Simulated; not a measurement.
## TaNH2Cl4: molecular dynamics (part 1 of 5)

TaNH2Cl4, computed with RKS PBE-D4/def2-SVP.

It belongs to a series of runs on one base structure; here: dynamics from the start. Figures and captions count atoms from 1; the log counts them from 0 in places.

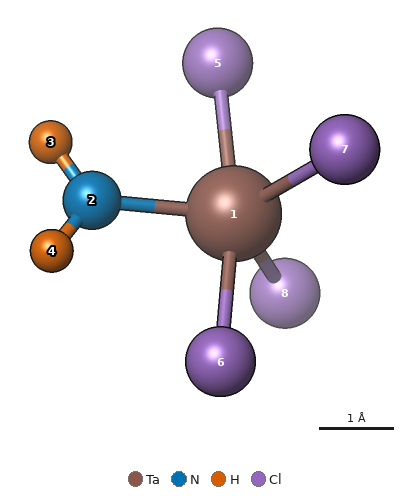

Figure 1. The starting structure (ball-and-stick view, seen at a tilt; atoms are numbered from 1 in the order of the input). Sticks mark near contacts.

**Input file**
```yaml
crystal:
  periodic: [false, false, false]
  atoms:
    - { symbol: Ta, position_ang: [-0.014667, -6.0e-06, 0.0] }
    - { symbol: "N", position_ang: [1.954617, -5.5e-05, -3.0e-06] }
    - { symbol: H, position_ang: [2.523693, -0.036884, 0.851378] }
    - { symbol: H, position_ang: [2.523693, 0.036956, -0.851375] }
    - { symbol: Cl, position_ang: [0.186873, -0.099079, 2.337238] }
    - { symbol: Cl, position_ang: [0.186873, 0.099062, -2.337239] }
    - { symbol: Cl, position_ang: [-1.145526, 2.020993, 0.085273] }
    - { symbol: Cl, position_ang: [-1.145556, -2.020988, -0.085273] }
basis:
  gaussian: { orbitals: def2-SVP }
hamiltonian:
  xc: pbe
  dispersion: d4
md:
  timestep: 0.5
  n_steps: 100
  ensemble: nvt_nose_hoover
  temperature: 1500.0
  initial_velocities: maxwell_boltzmann
  seed: 815341
```

Launched with:
```bash
dft run input.yaml --threads 2 --pin off --max-ram 3072MiB --backend cpu --events-out ev --progress --plain --runs-dir out
```

**Output**
```
Engine: dft, aarch64-unknown-linux-gnu
Functional definition: PBE
  parameter kappa = 0.804
  parameter beta = 0.06672455060314922
  exchange = pbe_x(kappa = kappa, mu = beta*pi^2/3)
  correlation = pbe_c(beta = beta)
1372 factors; their error is unknown
mean field evaluation 1: about -53125.4578 eV, gradient 6.7e1 eV
mean field evaluation 2: about -53019.7984 eV, gradient 1.9e2 eV
mean field evaluation 4: about -53130.5557 eV, gradient 4.2e1 eV
mean field evaluation 8: about -53134.8344 eV, gradient 2.4e-1 eV
mean field evaluation 16: about -53134.7515 eV, gradient 9.8e-4 eV
mean field -53134.75154566 eV, -1952.6661032747 hartree, gradient 3.6e-5 eV, S^2 0.000000; 0 other end points of the search recorded, 0 dependent functions left out
the calculation of the forces begins
reference -53134.75160731 eV, -1952.6661055404 hartree; 45, 45 occupied and 83, 83 virtual orbitals, 1372 factors
md step     0: t =     0.00 fs  T =  1500.0 K  F+E_penalty+E_count = -53135.05554255 eV  E_kin = 1.163340 eV  conserved = -53133.89220256 eV  (30 SCF iters)
these checks for a lower state are left out or cut short: starts, cluster_reference, orbital_swaps, neighbouring_geometries, increment
1372 factors; their error is unknown
mean field -53134.73839604 eV, -1952.6656200352 hartree, gradient 1.6e-5 eV, S^2 0.000000; 0 other end points of the search recorded, 0 dependent functions left out
the calculation of the forces begins
reference -53134.73845767 eV, -1952.6656223002 hartree; 45, 45 occupied and 83, 83 virtual orbitals, 1372 factors
md step     1: t =     0.50 fs  T =  1483.7 K  F+E_penalty+E_count = -53135.04239359 eV  E_kin = 1.150695 eV  conserved = -53133.89169832 eV  (32 SCF iters, 3 dispersion substeps)
[... from here on the SCF iterations and repeated set-up lines of each step are left out, up to the last step ...]
md step     2: t =     1.00 fs  T =  1442.2 K  F+E_penalty+E_count = -53135.00935439 eV  E_kin = 1.118521 eV  conserved = -53133.89083379 eV  (32 SCF iters, 3 dispersion substeps)
md step     3: t =     1.50 fs  T =  1391.7 K  F+E_penalty+E_count = -53134.96930517 eV  E_kin = 1.079321 eV  conserved = -53133.88998813 eV  (32 SCF iters, 3 dispersion substeps)
md step     4: t =     2.00 fs  T =  1348.3 K  F+E_penalty+E_count = -53134.93516073 eV  E_kin = 1.045707 eV  conserved = -53133.88946380 eV  (33 SCF iters, 3 dispersion substeps)
md step     5: t =     2.50 fs  T =  1322.6 K  F+E_penalty+E_count = -53134.91511133 eV  E_kin = 1.025740 eV  conserved = -53133.88939315 eV  (33 SCF iters, 3 dispersion substeps)
md step     6: t =     3.00 fs  T =  1316.2 K  F+E_penalty+E_count = -53134.91045495 eV  E_kin = 1.020775 eV  conserved = -53133.88971932 eV  (33 SCF iters, 3 dispersion substeps)
md step     7: t =     3.50 fs  T =  1323.1 K  F+E_penalty+E_count = -53134.91631765 eV  E_kin = 1.026105 eV  conserved = -53133.89027544 eV  (33 SCF iters, 3 dispersion substeps)
md step     8: t =     4.00 fs  T =  1332.4 K  F+E_penalty+E_count = -53134.92414931 eV  E_kin = 1.033355 eV  conserved = -53133.89088765 eV  (33 SCF iters, 3 dispersion substeps)
md step     9: t =     4.50 fs  T =  1332.2 K  F+E_penalty+E_count = -53134.92448600 eV  E_kin = 1.033200 eV  conserved = -53133.89141532 eV  (33 SCF iters, 3 dispersion substeps)
md step    10: t =     5.00 fs  T =  1312.4 K  F+E_penalty+E_count = -53134.90936250 eV  E_kin = 1.017824 eV  conserved = -53133.89170863 eV  (33 SCF iters, 3 dispersion substeps)
md step    11: t =     5.50 fs  T =  1268.0 K  F+E_penalty+E_count = -53134.87480903 eV  E_kin = 0.983442 eV  conserved = -53133.89158398 eV  (33 SCF iters, 3 dispersion substeps)
md step    12: t =     6.00 fs  T =  1202.9 K  F+E_penalty+E_count = -53134.82359170 eV  E_kin = 0.932935 eV  conserved = -53133.89092586 eV  (33 SCF iters, 3 dispersion substeps)
md step    13: t =     6.50 fs  T =  1130.8 K  F+E_penalty+E_count = -53134.76657729 eV  E_kin = 0.876997 eV  conserved = -53133.88990752 eV  (33 SCF iters, 3 dispersion substeps)
md step    14: t =     7.00 fs  T =  1071.4 K  F+E_penalty+E_count = -53134.71962878 eV  E_kin = 0.830932 eV  conserved = -53133.88908979 eV  (33 SCF iters, 3 dispersion substeps)
md step    15: t =     7.50 fs  T =  1039.8 K  F+E_penalty+E_count = -53134.69507390 eV  E_kin = 0.806460 eV  conserved = -53133.88908131 eV  (33 SCF iters, 3 dispersion substeps)
md step    16: t =     8.00 fs  T =  1036.0 K  F+E_penalty+E_count = -53134.69289176 eV  E_kin = 0.803484 eV  conserved = -53133.88996068 eV  (33 SCF iters, 3 dispersion substeps)
md step    17: t =     8.50 fs  T =  1043.3 K  F+E_penalty+E_count = -53134.69967998 eV  E_kin = 0.809178 eV  conserved = -53133.89115355 eV  (33 SCF iters, 3 dispersion substeps)
md step    18: t =     9.00 fs  T =  1039.1 K  F+E_penalty+E_count = -53134.69706447 eV  E_kin = 0.805888 eV  conserved = -53133.89193840 eV  (31 SCF iters, 3 dispersion substeps)
md step    19: t =     9.50 fs  T =  1007.6 K  F+E_penalty+E_count = -53134.67251775 eV  E_kin = 0.781442 eV  conserved = -53133.89195888 eV  (31 SCF iters, 3 dispersion substeps)
md step    20: t =    10.00 fs  T =   947.4 K  F+E_penalty+E_count = -53134.62507437 eV  E_kin = 0.734774 eV  conserved = -53133.89131165 eV  (31 SCF iters, 3 dispersion substeps)
md step    21: t =    10.50 fs  T =   870.3 K  F+E_penalty+E_count = -53134.56418829 eV  E_kin = 0.674965 eV  conserved = -53133.89036692 eV  (31 SCF iters, 3 dispersion substeps)
md step    22: t =    11.00 fs  T =   794.1 K  F+E_penalty+E_count = -53134.50416236 eV  E_kin = 0.615884 eV  conserved = -53133.88955645 eV  (31 SCF iters, 3 dispersion substeps)
md step    23: t =    11.50 fs  T =   734.6 K  F+E_penalty+E_count = -53134.45747562 eV  E_kin = 0.569706 eV  conserved = -53133.88918485 eV  (31 SCF iters, 3 dispersion substeps)
md step    24: t =    12.00 fs  T =   699.2 K  F+E_penalty+E_count = -53134.43000686 eV  E_kin = 0.542258 eV  conserved = -53133.88930798 eV  (31 SCF iters, 3 dispersion substeps)
md step    25: t =    12.50 fs  T =   685.9 K  F+E_penalty+E_count = -53134.41999326 eV  E_kin = 0.531939 eV  conserved = -53133.88976625 eV  (31 SCF iters, 3 dispersion substeps)
md step    26: t =    13.00 fs  T =   685.8 K  F+E_penalty+E_count = -53134.42030860 eV  E_kin = 0.531850 eV  conserved = -53133.89033678 eV  (32 SCF iters, 3 dispersion substeps)
md step    27: t =    13.50 fs  T =   687.3 K  F+E_penalty+E_count = -53134.42187406 eV  E_kin = 0.533071 eV  conserved = -53133.89086208 eV  (33 SCF iters, 3 dispersion substeps)
md step    28: t =    14.00 fs  T =   679.9 K  F+E_penalty+E_count = -53134.41629877 eV  E_kin = 0.527299 eV  conserved = -53133.89125282 eV  (32 SCF iters, 3 dispersion substeps)
md step    29: t =    14.50 fs  T =   655.8 K  F+E_penalty+E_count = -53134.39756450 eV  E_kin = 0.508610 eV  conserved = -53133.89141223 eV  (33 SCF iters, 3 dispersion substeps)
md step    30: t =    15.00 fs  T =   612.7 K  F+E_penalty+E_count = -53134.36369926 eV  E_kin = 0.475163 eV  conserved = -53133.89120191 eV  (32 SCF iters, 3 dispersion substeps)
md step    31: t =    15.50 fs  T =   555.9 K  F+E_penalty+E_count = -53134.31879482 eV  E_kin = 0.431124 eV  conserved = -53133.89054136 eV  (32 SCF iters, 3 dispersion substeps)
md step    32: t =    16.00 fs  T =   499.3 K  F+E_penalty+E_count = -53134.27380831 eV  E_kin = 0.387263 eV  conserved = -53133.88961389 eV  (32 SCF iters, 3 dispersion substeps)
md step    33: t =    16.50 fs  T =   461.1 K  F+E_penalty+E_count = -53134.24331220 eV  E_kin = 0.357636 eV  conserved = -53133.88893773 eV  (33 SCF iters, 3 dispersion substeps)
md step    34: t =    17.00 fs  T =   453.9 K  F+E_penalty+E_count = -53134.23758823 eV  E_kin = 0.352005 eV  conserved = -53133.88904077 eV  (32 SCF iters, 3 dispersion substeps)
md step    35: t =    17.50 fs  T =   475.4 K  F+E_penalty+E_count = -53134.25496395 eV  E_kin = 0.368681 eV  conserved = -53133.88995297 eV  (32 SCF iters, 3 dispersion substeps)
md step    36: t =    18.00 fs  T =   508.4 K  F+E_penalty+E_count = -53134.28151516 eV  E_kin = 0.394306 eV  conserved = -53133.89111662 eV  (32 SCF iters, 3 dispersion substeps)
md step    37: t =    18.50 fs  T =   530.8 K  F+E_penalty+E_count = -53134.29931034 eV  E_kin = 0.411633 eV  conserved = -53133.89184953 eV  (32 SCF iters, 3 dispersion substeps)
md step    38: t =    19.00 fs  T =   527.8 K  F+E_penalty+E_count = -53134.29669333 eV  E_kin = 0.409335 eV  conserved = -53133.89181353 eV  (32 SCF iters, 3 dispersion substeps)
md step    39: t =    19.50 fs  T =   499.4 K  F+E_penalty+E_count = -53134.27366970 eV  E_kin = 0.387295 eV  conserved = -53133.89111880 eV  (31 SCF iters, 3 dispersion substeps)
md step    40: t =    20.00 fs  T =   458.2 K  F+E_penalty+E_count = -53134.24047690 eV  E_kin = 0.355331 eV  conserved = -53133.89017085 eV  (32 SCF iters, 3 dispersion substeps)
md step    41: t =    20.50 fs  T =   422.0 K  F+E_penalty+E_count = -53134.21146059 eV  E_kin = 0.327319 eV  conserved = -53133.88943674 eV  (32 SCF iters, 3 dispersion substeps)
md step    42: t =    21.00 fs  T =   405.2 K  F+E_penalty+E_count = -53134.19790824 eV  E_kin = 0.314264 eV  conserved = -53133.88920518 eV  (32 SCF iters, 3 dispersion substeps)
md step    43: t =    21.50 fs  T =   412.5 K  F+E_penalty+E_count = -53134.20353010 eV  E_kin = 0.319905 eV  conserved = -53133.88946100 eV  (32 SCF iters, 3 dispersion substeps)
md step    44: t =    22.00 fs  T =   439.2 K  F+E_penalty+E_count = -53134.22448419 eV  E_kin = 0.340646 eV  conserved = -53133.88997263 eV  (32 SCF iters, 3 dispersion substeps)
md step    45: t =    22.50 fs  T =   475.4 K  F+E_penalty+E_count = -53134.25273091 eV  E_kin = 0.368698 eV  conserved = -53133.89050100 eV  (33 SCF iters, 3 dispersion substeps)
md step    46: t =    23.00 fs  T =   510.1 K  F+E_penalty+E_count = -53134.27973334 eV  E_kin = 0.395651 eV  conserved = -53133.89092317 eV  (32 SCF iters, 3 dispersion substeps)
md step    47: t =    23.50 fs  T =   534.6 K  F+E_penalty+E_count = -53134.29859785 eV  E_kin = 0.414646 eV  conserved = -53133.89120210 eV  (32 SCF iters, 3 dispersion substeps)
md step    48: t =    24.00 fs  T =   543.3 K  F+E_penalty+E_count = -53134.30494845 eV  E_kin = 0.421348 eV  conserved = -53133.89128670 eV  (32 SCF iters, 3 dispersion substeps)
md step    49: t =    24.50 fs  T =   535.0 K  F+E_penalty+E_count = -53134.29785897 eV  E_kin = 0.414924 eV  conserved = -53133.89107105 eV  (32 SCF iters, 3 dispersion substeps)
md step    50: t =    25.00 fs  T =   515.0 K  F+E_penalty+E_count = -53134.28133453 eV  E_kin = 0.399432 eV  conserved = -53133.89048981 eV  (32 SCF iters, 3 dispersion substeps)
md step    51: t =    25.50 fs  T =   495.4 K  F+E_penalty+E_count = -53134.26491697 eV  E_kin = 0.384249 eV  conserved = -53133.88970320 eV  (32 SCF iters, 3 dispersion substeps)
md step    52: t =    26.00 fs  T =   491.5 K  F+E_penalty+E_count = -53134.26085790 eV  E_kin = 0.381183 eV  conserved = -53133.88916134 eV  (32 SCF iters, 3 dispersion substeps)
md step    53: t =    26.50 fs  T =   513.1 K  F+E_penalty+E_count = -53134.27728063 eV  E_kin = 0.397916 eV  conserved = -53133.88932392 eV  (32 SCF iters, 3 dispersion substeps)
md step    54: t =    27.00 fs  T =   556.8 K  F+E_penalty+E_count = -53134.31156187 eV  E_kin = 0.431832 eV  conserved = -53133.89020788 eV  (32 SCF iters, 3 dispersion substeps)
md step    55: t =    27.50 fs  T =   606.0 K  F+E_penalty+E_count = -53134.35025416 eV  E_kin = 0.470020 eV  conserved = -53133.89128987 eV  (32 SCF iters, 3 dispersion substeps)
md step    56: t =    28.00 fs  T =   640.3 K  F+E_penalty+E_count = -53134.37683736 eV  E_kin = 0.496616 eV  conserved = -53133.89191084 eV  (32 SCF iters, 3 dispersion substeps)
md step    57: t =    28.50 fs  T =   647.5 K  F+E_penalty+E_count = -53134.38157375 eV  E_kin = 0.502194 eV  conserved = -53133.89174052 eV  (31 SCF iters, 3 dispersion substeps)
md step    58: t =    29.00 fs  T =   630.2 K  F+E_penalty+E_count = -53134.36662706 eV  E_kin = 0.488734 eV  conserved = -53133.89093442 eV  (32 SCF iters, 3 dispersion substeps)
md step    59: t =    29.50 fs  T =   602.9 K  F+E_penalty+E_count = -53134.34387202 eV  E_kin = 0.467594 eV  conserved = -53133.88999047 eV  (33 SCF iters, 3 dispersion substeps)
md step    60: t =    30.00 fs  T =   583.3 K  F+E_penalty+E_count = -53134.32746513 eV  E_kin = 0.452412 eV  conserved = -53133.88942617 eV  (32 SCF iters, 3 dispersion substeps)
md step    61: t =    30.50 fs  T =   582.3 K  F+E_penalty+E_count = -53134.32605879 eV  E_kin = 0.451644 eV  conserved = -53133.88945213 eV  (32 SCF iters, 3 dispersion substeps)
md step    62: t =    31.00 fs  T =   600.0 K  F+E_penalty+E_count = -53134.33948665 eV  E_kin = 0.465319 eV  conserved = -53133.88989322 eV  (32 SCF iters, 3 dispersion substeps)
md step    63: t =    31.50 fs  T =   628.1 K  F+E_penalty+E_count = -53134.36112602 eV  E_kin = 0.487168 eV  conserved = -53133.89041459 eV  (32 SCF iters, 3 dispersion substeps)
md step    64: t =    32.00 fs  T =   656.6 K  F+E_penalty+E_count = -53134.38280329 eV  E_kin = 0.509246 eV  conserved = -53133.89079303 eV  (32 SCF iters, 3 dispersion substeps)
md step    65: t =    32.50 fs  T =   677.4 K  F+E_penalty+E_count = -53134.39831719 eV  E_kin = 0.525387 eV  conserved = -53133.89099137 eV  (32 SCF iters, 3 dispersion substeps)
md step    66: t =    33.00 fs  T =   686.2 K  F+E_penalty+E_count = -53134.40431404 eV  E_kin = 0.532178 eV  conserved = -53133.89105693 eV  (32 SCF iters, 3 dispersion substeps)
md step    67: t =    33.50 fs  T =   681.6 K  F+E_penalty+E_count = -53134.39982111 eV  E_kin = 0.528620 eV  conserved = -53133.89099899 eV  (32 SCF iters, 3 dispersion substeps)
md step    68: t =    34.00 fs  T =   665.4 K  F+E_penalty+E_count = -53134.38616779 eV  E_kin = 0.516089 eV  conserved = -53133.89075722 eV  (32 SCF iters, 3 dispersion substeps)
md step    69: t =    34.50 fs  T =   643.4 K  F+E_penalty+E_count = -53134.36774871 eV  E_kin = 0.499010 eV  conserved = -53133.89028773 eV  (33 SCF iters, 3 dispersion substeps)
md step    70: t =    35.00 fs  T =   625.4 K  F+E_penalty+E_count = -53134.35235469 eV  E_kin = 0.485050 eV  conserved = -53133.88971279 eV  (33 SCF iters, 3 dispersion substeps)
md step    71: t =    35.50 fs  T =   622.6 K  F+E_penalty+E_count = -53134.34899626 eV  E_kin = 0.482894 eV  conserved = -53133.88937063 eV  (33 SCF iters, 3 dispersion substeps)
md step    72: t =    36.00 fs  T =   641.2 K  F+E_penalty+E_count = -53134.36276146 eV  E_kin = 0.497314 eV  conserved = -53133.88960363 eV  (33 SCF iters, 3 dispersion substeps)
md step    73: t =    36.50 fs  T =   676.4 K  F+E_penalty+E_count = -53134.38991700 eV  E_kin = 0.524609 eV  conserved = -53133.89040503 eV  (33 SCF iters, 3 dispersion substeps)
md step    74: t =    37.00 fs  T =   713.0 K  F+E_penalty+E_count = -53134.41820927 eV  E_kin = 0.552994 eV  conserved = -53133.89132119 eV  (33 SCF iters, 3 dispersion substeps)
md step    75: t =    37.50 fs  T =   733.8 K  F+E_penalty+E_count = -53134.43368013 eV  E_kin = 0.569094 eV  conserved = -53133.89175896 eV  (33 SCF iters, 3 dispersion substeps)
md step    76: t =    38.00 fs  T =   730.2 K  F+E_penalty+E_count = -53134.42949278 eV  E_kin = 0.566333 eV  conserved = -53133.89142808 eV  (33 SCF iters, 3 dispersion substeps)
md step    77: t =    38.50 fs  T =   708.0 K  F+E_penalty+E_count = -53134.41029685 eV  E_kin = 0.549106 eV  conserved = -53133.89055197 eV  (33 SCF iters, 3 dispersion substeps)
md step    78: t =    39.00 fs  T =   683.0 K  F+E_penalty+E_count = -53134.38895737 eV  E_kin = 0.529681 eV  conserved = -53133.88971039 eV  (33 SCF iters, 3 dispersion substeps)
md step    79: t =    39.50 fs  T =   670.6 K  F+E_penalty+E_count = -53134.37800989 eV  E_kin = 0.520105 eV  conserved = -53133.88939830 eV  (33 SCF iters, 3 dispersion substeps)
md step    80: t =    40.00 fs  T =   677.2 K  F+E_penalty+E_count = -53134.38228271 eV  E_kin = 0.525185 eV  conserved = -53133.88966312 eV  (33 SCF iters, 3 dispersion substeps)
md step    81: t =    40.50 fs  T =   698.2 K  F+E_penalty+E_count = -53134.39795726 eV  E_kin = 0.541468 eV  conserved = -53133.89016425 eV  (32 SCF iters, 3 dispersion substeps)
md step    82: t =    41.00 fs  T =   724.2 K  F+E_penalty+E_count = -53134.41735307 eV  E_kin = 0.561650 eV  conserved = -53133.89054274 eV  (32 SCF iters, 3 dispersion substeps)
md step    83: t =    41.50 fs  T =   747.4 K  F+E_penalty+E_count = -53134.43427673 eV  E_kin = 0.579662 eV  conserved = -53133.89067648 eV  (32 SCF iters, 3 dispersion substeps)
md step    84: t =    42.00 fs  T =   764.4 K  F+E_penalty+E_count = -53134.44612854 eV  E_kin = 0.592813 eV  conserved = -53133.89064895 eV  (32 SCF iters, 3 dispersion substeps)
md step    85: t =    42.50 fs  T =   774.9 K  F+E_penalty+E_count = -53134.45295053 eV  E_kin = 0.601010 eV  conserved = -53133.89058530 eV  (32 SCF iters, 3 dispersion substeps)
md step    86: t =    43.00 fs  T =   780.3 K  F+E_penalty+E_count = -53134.45569269 eV  E_kin = 0.605150 eV  conserved = -53133.89053055 eV  (32 SCF iters, 3 dispersion substeps)
md step    87: t =    43.50 fs  T =   781.9 K  F+E_penalty+E_count = -53134.45552561 eV  E_kin = 0.606449 eV  conserved = -53133.89042944 eV  (33 SCF iters, 3 dispersion substeps)
md step    88: t =    44.00 fs  T =   782.8 K  F+E_penalty+E_count = -53134.45453521 eV  E_kin = 0.607070 eV  conserved = -53133.89020220 eV  (33 SCF iters, 3 dispersion substeps)
md step    89: t =    44.50 fs  T =   787.7 K  F+E_penalty+E_count = -53134.45667284 eV  E_kin = 0.610937 eV  conserved = -53133.88987941 eV  (34 SCF iters, 3 dispersion substeps)
md step    90: t =    45.00 fs  T =   803.2 K  F+E_penalty+E_count = -53134.46705421 eV  E_kin = 0.622962 eV  conserved = -53133.88967700 eV  (33 SCF iters, 3 dispersion substeps)
md step    91: t =    45.50 fs  T =   832.8 K  F+E_penalty+E_count = -53134.48864310 eV  E_kin = 0.645849 eV  conserved = -53133.88987915 eV  (34 SCF iters, 3 dispersion substeps)
md step    92: t =    46.00 fs  T =   872.1 K  F+E_penalty+E_count = -53134.51820828 eV  E_kin = 0.676334 eV  conserved = -53133.89054047 eV  (33 SCF iters, 3 dispersion substeps)
md step    93: t =    46.50 fs  T =   908.8 K  F+E_penalty+E_count = -53134.54579200 eV  E_kin = 0.704817 eV  conserved = -53133.89130913 eV  (33 SCF iters, 3 dispersion substeps)
md step    94: t =    47.00 fs  T =   929.0 K  F+E_penalty+E_count = -53134.56003361 eV  E_kin = 0.720471 eV  conserved = -53133.89163589 eV  (33 SCF iters, 3 dispersion substeps)
md step    95: t =    47.50 fs  T =   926.8 K  F+E_penalty+E_count = -53134.55621064 eV  E_kin = 0.718822 eV  conserved = -53133.89123447 eV  (33 SCF iters, 3 dispersion substeps)
md step    96: t =    48.00 fs  T =   909.8 K  F+E_penalty+E_count = -53134.54034200 eV  E_kin = 0.705587 eV  conserved = -53133.89037130 eV  (32 SCF iters, 3 dispersion substeps)
md step    97: t =    48.50 fs  T =   893.4 K  F+E_penalty+E_count = -53134.52521395 eV  E_kin = 0.692907 eV  conserved = -53133.88967939 eV  (33 SCF iters, 3 dispersion substeps)
md step    98: t =    49.00 fs  T =   890.5 K  F+E_penalty+E_count = -53134.52112257 eV  E_kin = 0.690641 eV  conserved = -53133.88960784 eV  (32 SCF iters, 3 dispersion substeps)
md step    99: t =    49.50 fs  T =   902.7 K  F+E_penalty+E_count = -53134.52922605 eV  E_kin = 0.700074 eV  conserved = -53133.89005801 eV  (32 SCF iters, 3 dispersion substeps)
these checks for a lower state are left out or cut short: starts, cluster_reference, orbital_swaps, neighbouring_geometries, increment
1372 factors; their error is unknown
mean field -53134.25026912 eV, -1952.6476817018 hartree, gradient 1.7e-5 eV, S^2 0.000000; 0 other end points of the search recorded, 0 dependent functions left out
the calculation of the forces begins
reference -53134.25033039 eV, -1952.6476839533 hartree; 45, 45 occupied and 83, 83 virtual orbitals, 1372 factors
1372 factors; their error is unknown
mean field -53134.25026912 eV, -1952.6476817018 hartree, gradient 1.8e-5 eV, S^2 0.000000; 1 other end points of the search recorded, 0 dependent functions left out
the calculation of the forces begins
reference -53134.25033039 eV, -1952.6476839533 hartree; 45, 45 occupied and 83, 83 virtual orbitals, 1372 factors
md step   100: t =    50.00 fs  T =   921.7 K  F+E_penalty+E_count = -53134.54271698 eV  E_kin = 0.714865 eV  conserved = -53133.89058673 eV  (32 SCF iters, 3 dispersion substeps)
```

The PBE-D4/def2-SVP dynamics run behind this (8 atoms in its input) took 6.7 min of wall time on 2 threads of Arm Neoverse V1, with a peak memory of 0.23 GiB. The host was shared, so the time is rough. The program was a development build.
